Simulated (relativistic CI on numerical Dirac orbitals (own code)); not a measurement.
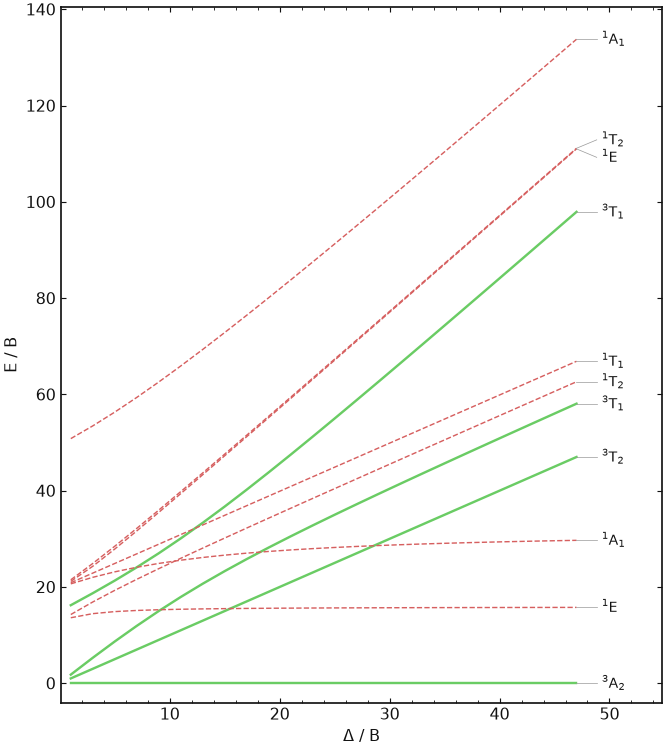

Term energies above the ground term against the cubic field splitting, with B = 340 cm⁻¹, C = 1,340 cm⁻¹. Parametric ligand-field model of a d shell (Racah B and C, crystal field, no spin-orbit coupling), computed by exact diagonalisation. Parity subscripts are left off.

### Which d count and geometry does this diagram belong to?

d⁸ in an octahedral field (d² in a tetrahedral field gives the same diagram). The ground term is ³A₂ over the whole range. At Δ/B = 43.0 the lowest spin-allowed transitions from ³A₂ go to ³T₂ at 14,600 cm⁻¹ (684 nm), ³T₁ at 18,400 cm⁻¹ (545 nm) and ³T₁ at 30,600 cm⁻¹ (327 nm).
